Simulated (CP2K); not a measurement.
# doublet CH6FNSi+: levels of theory compared

Aim: a comparison of 3 runs (PM3, PM6, GFN1-xTB) of doublet CH6FNSi+. 

The calculation is run with CP2K 2026.2.

4 further runs of the same task are left out: 2 that didn't finish, 2 set aside as unsound or not needed.

### 1 The system as given

CH6FNSi+: 10 atoms, total charge +1, spin state doublet. As SMILES of the parent species, `CN[SiH2]F`. The shape is that of a PBE0-D4/def2-TZVP optimisation. This is one conformer, not always the lowest. That shape belongs to the parent species and isn't relaxed for this state.

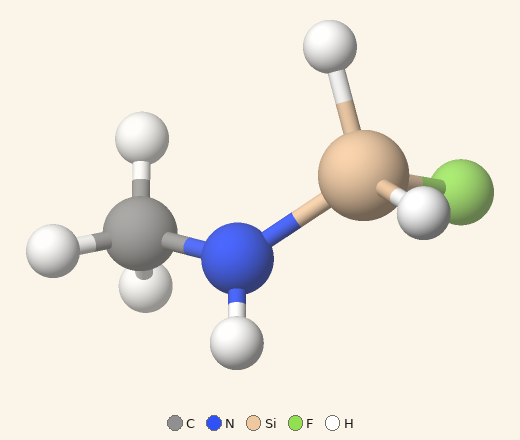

The structure, seen from a chosen angle (carbon grey, nitrogen blue, silicon light orange, fluorine green, hydrogen white).

### 2 The energy at PM3 (run 1)

molecule.pdb

```
HETATM    1 C    MOL A   1      -0.850   0.857  -0.709  1.00  0.00           C
HETATM    2 N    MOL A   1      -0.509  -0.078   0.343  1.00  0.00           N
HETATM    3 Si   MOL A   1       1.026  -0.740   0.611  1.00  0.00          SI
HETATM    4 F    MOL A   1       1.445  -1.904  -0.413  1.00  0.00           F
HETATM    5 H    MOL A   1      -1.310   0.374  -1.578  1.00  0.00           H
HETATM    6 H    MOL A   1      -1.532   1.630  -0.344  1.00  0.00           H
HETATM    7 H    MOL A   1       0.056   1.361  -1.055  1.00  0.00           H
HETATM    8 H    MOL A   1      -1.307  -0.518   0.772  1.00  0.00           H
HETATM    9 H    MOL A   1       1.028  -1.356   1.957  1.00  0.00           H
HETATM   10 H    MOL A   1       2.037   0.325   0.420  1.00  0.00           H
END
```

mol.inp

```
&GLOBAL
    PROJECT_NAME mol
    RUN_TYPE ENERGY
    PRINT_LEVEL MEDIUM
&END GLOBAL

&FORCE_EVAL
    METHOD QS
    &DFT
        CHARGE 1
        MULTIPLICITY 2
        LSD T
        &QS
            METHOD PM3
            EPS_DEFAULT 1.0E-10
            &SE
                &COULOMB
                    CUTOFF [angstrom] 50
                    RC_RANGE [angstrom] 0
                &END COULOMB
                &EXCHANGE
                    CUTOFF [angstrom] 50
                    RC_RANGE [angstrom] 0
                &END EXCHANGE
            &END SE
        &END QS
        ! cluster boundary conditions
        &POISSON
            PERIODIC NONE
            POISSON_SOLVER ANALYTIC
        &END POISSON
        &SCF
            SCF_GUESS ATOMIC
            EPS_SCF 1.0E-06
            MAX_SCF 40
            &OT ON
                MINIMIZER DIIS
                PRECONDITIONER FULL_ALL
            &END OT
            &OUTER_SCF
                EPS_SCF 1.0E-06
                MAX_SCF 8
            &END OUTER_SCF
        &END SCF
        ! extra output
        &PRINT
            &MOMENTS
                PERIODIC F
                REFERENCE COM
                MAX_MOMENT 1
            &END MOMENTS
            &MO_CUBES
                NLUMO 3
                NHOMO -1
                WRITE_CUBE F
            &END MO_CUBES
            &HIRSHFELD OFF
            &END HIRSHFELD
        &END PRINT
    &END DFT
    &SUBSYS
        &CELL
            ABC [angstrom] 13.6 13.5 13.5
            PERIODIC NONE
        &END CELL
        &TOPOLOGY
            COORD_FILE_NAME molecule.pdb
            COORD_FILE_FORMAT PDB
            CONN_FILE_FORMAT OFF
            &CENTER_COORDINATES
            &END CENTER_COORDINATES
        &END TOPOLOGY
    &END SUBSYS
&END FORCE_EVAL
```

Started as:

```bash
$ OMP_NUM_THREADS=1 cp2k.psmp -i mol.inp -o mol.out
```

Log:

```text
CP2K| version string:                                       CP2K version 2026.2
[...]
 GLOBAL| Method name                                                        CP2K
[...]
 GLOBAL| Run type                                                         ENERGY
[...]
                             - Atoms:                                         10
[...]
                             - Spherical basis functions:                     22
[...]
 Number of electrons:                                                         13
[...]
     1 OT DIIS     0.15E+00    0.0     0.21313503       -27.9244773729 -2.79E+01
[...]
    12 OT DIIS     0.15E+00    0.0     0.00000075       -32.3420558886 -1.92E-09
  *** SCF run converged in    12 steps ***
  Core-core repulsion energy [eV]:                           1501.94171564185740
  Core Hamiltonian energy [eV]:                             -1410.89507669205591
  Two-electron integral energy [eV]:                        -1942.23747289149856
  Electronic energy [eV]:                                   -2382.01381313780530
  Total energy [eV]:                                         -880.07209749594779
  Atomic reference energy [eV]:                               883.97515710787764
  Heat of formation [kcal/mol]:                                90.00670000287413
[...]
 SE_DIPOLE| Moment [Debye]          4.49990333      -3.24435293      -0.87951580
 SE_DIPOLE| Derivative [a.u.]       0.00000000       0.00000000       0.00000000
 *** WARNING in qs_scf_post_se.F:140 :: Printing of MO cube files not ***
 *** implemented for Semi-Empirical method.                           ***
 ENERGY| Total FORCE_EVAL ( QS ) energy [hartree]            -32.342055888638818
[...]
```

Run time: 1.5 s. Hardware: 1 thread of Arm Neoverse N1, shared host; peak memory 0.14 GiB.

### 3 The energy at PM6 (run 2)

molecule.inp

```
&global
  project molecule
  run_type ENERGY
  print_level MEDIUM
&end global

&force_eval
  method QS
  &dft
    charge 1
    multiplicity 2
    uks T
    &qs
      method PM6
      eps_default 1.0E-10
      &se
        &coulomb
          cutoff [angstrom] 50
          rc_range [angstrom] 0
        &end coulomb
        &exchange
          cutoff [angstrom] 50
          rc_range [angstrom] 0
        &end exchange
      &end se
    &end qs
    # isolated system
    &poisson
      periodic NONE
      poisson_solver ANALYTIC
    &end poisson
    # SCF settings
    &scf
      scf_guess ATOMIC
      eps_scf 1.0E-06
      max_scf 150
      added_mos 8
      &diagonalization
        algorithm STANDARD
      &end diagonalization
      &mixing
        method DIRECT_P_MIXING
        alpha 0.4
      &end mixing
    &end scf
    &print
      &moments
        periodic F
        reference COM
        max_moment 1
      &end moments
      &mo ON
        energies T
        occupation_numbers T
        ndigits 6
        &each
          qs_scf 0
        &end each
        add_last NUMERIC
      &end mo
      &hirshfeld OFF
      &end hirshfeld
    &end print
  &end dft
  &subsys
    &cell
      abc 11.6 11.5 11.5
      periodic NONE
    &end cell
    &coord
      C      4.697850     6.744200     4.851350
      N      5.038450     5.808600     5.903450
      Si     6.573450     5.146600     6.171350
      F      6.992550     3.982700     5.147050
      H      4.237150     6.260600     3.982750
      H      4.015650     7.517300     5.216250
      H      5.603450     7.247600     4.505150
      H      4.240350     5.368600     6.332950
      H      6.576150     4.530800     7.517250
      H      7.584350     6.211700     5.980050
    &end coord
  &end subsys
&end force_eval
```

Started as:

```bash
$ OMP_NUM_THREADS=1 cp2k.psmp -i molecule.inp -o molecule.out
```

Log:

```text
CP2K| version string:                                       CP2K version 2026.2
[...]
 GLOBAL| Method name                                                        CP2K
[...]
 GLOBAL| Run type                                                         ENERGY
[...]
                             - Atoms:                                         10
[...]
                             - Spherical basis functions:                     27
[...]
 Number of electrons:                                                         13
[...]
     1 P_Mix/Diag. 0.40E+00    0.0     0.37759785       -27.6918189996 -2.77E+01
[...]
    20 DIIS/Diag.  0.18E-06    0.0     0.00000023       -33.8517452251 -3.84E-12
  *** SCF run converged in    20 steps ***
  Core-core repulsion energy [eV]:                           1543.97018493084988
  Core Hamiltonian energy [eV]:                             -1494.49203546454100
  Two-electron integral energy [eV]:                        -1941.26196600108119
  Electronic energy [eV]:                                   -2465.12301846508171
  Total energy [eV]:                                         -921.15283353423160
  Atomic reference energy [eV]:                               925.60677960787768
  Heat of formation [kcal/mol]:                               102.71044460974353
[...]
 SE_DIPOLE| Moment [Debye]          5.23282317      -3.89083756      -0.56658339
 SE_DIPOLE| Derivative [a.u.]       0.00000000       0.00000000       0.00000000
 ENERGY| Total FORCE_EVAL ( QS ) energy [hartree]            -33.851745225088564
[...]
```

Wall time 0.44 s (1 thread of Arm Neoverse N1, shared host); peak memory 0.14 GiB.

### 4 The energy at GFN1-xTB (run 3)

molecule.pdb is that of step 2.

mol.inp

```
&GLOBAL
    PROJECT_NAME mol
    RUN_TYPE ENERGY
    PRINT_LEVEL MEDIUM
&END GLOBAL

&FORCE_EVAL
    METHOD QUICKSTEP
    &DFT
        CHARGE 1
        MULTIPLICITY 2
        LSD T
        &QS
            METHOD XTB
            EPS_DEFAULT 1.0E-10
            &XTB
                GFN_TYPE 1
                CHECK_ATOMIC_CHARGES F
            &END XTB
        &END QS
        &POISSON
            PERIODIC NONE
            POISSON_SOLVER ANALYTIC
        &END POISSON
        &SCF
            SCF_GUESS ATOMIC
            EPS_SCF 1.0E-06
            MAX_SCF 40
            &OT ON
                MINIMIZER CG
                PRECONDITIONER FULL_SINGLE_INVERSE
            &END OT
            &OUTER_SCF
                EPS_SCF 1.0E-06
                MAX_SCF 10
            &END OUTER_SCF
        &END SCF
        &PRINT
            &MOMENTS
                PERIODIC F
                REFERENCE COM
                MAX_MOMENT 1
            &END MOMENTS
            &MO_CUBES
                NLUMO 3
                NHOMO -1
                WRITE_CUBE F
            &END MO_CUBES
            &HIRSHFELD OFF
            &END HIRSHFELD
        &END PRINT
    &END DFT
    &SUBSYS
        &CELL
            ABC [angstrom] 19.6 19.5 19.5
            PERIODIC NONE
        &END CELL
        &TOPOLOGY
            COORD_FILE_NAME molecule.pdb
            COORD_FILE_FORMAT PDB
            CONN_FILE_FORMAT OFF
            &CENTER_COORDINATES
            &END CENTER_COORDINATES
        &END TOPOLOGY
    &END SUBSYS
&END FORCE_EVAL
```

Started as:

```bash
$ OMP_NUM_THREADS=1 cp2k.psmp mol.inp > mol.out
```

Log:

```text
CP2K| version string:                                       CP2K version 2026.2
[...]
 GLOBAL| Method name                                                        CP2K
[...]
 GLOBAL| Run type                                                         ENERGY
[...]
                             - Atoms:                                         10
[...]
                             - Spherical basis functions:                     33
[...]
 Number of electrons:                                                         13
[...]
     1 OT CG       0.80E-01    0.0     0.04494158       -15.0222993120 -1.50E+01
[...]
    24 OT CG       0.31E+00    0.0     0.00000077       -15.1238029366 -2.23E-10
  *** SCF run converged in    24 steps ***
[...]
 TB_DIPOLE| Moment [Debye]         -2.95633332       3.30135408       1.15239350
 TB_DIPOLE| Derivative [a.u.]       0.00000000       0.00000000       0.00000000
[...]
 ENERGY| Total FORCE_EVAL ( QS ) energy [hartree]            -15.123802936629390
[...]
```

Wall time 1.1 s (1 thread of Arm Neoverse N1, shared host); peak memory 0.15 GiB.

### 5 The series

| run | level | iteration cap | solver | energy (Eh) | heat of formation (kcal/mol) | wall time |
| --- | --- | --- | --- | --- | --- | --- |
| 1 | PM3 | 40 | OT | -32.342056 | 90.0 | 1.5 s |
| 2 | PM6 | 150 | DIAG | -33.851745 | 102.7 | 0.44 s |
| 3 | GFN1-xTB | 40 | OT | -15.123803 | – | 1.1 s |

### 6 Outcome

| quantity | value |
| --- | --- |
| run 3: total energy | -15.12380 Eh |
| run 3: HOMO energy (highest over α and β) | -17.85 eV |
| run 3: dispersion energy | -7.04 kJ/mol |

Force-field and semi-empirical energies have zeros of their own, so their totals don't compare. All runs together took 3.1 s, the longest 1.5 s.
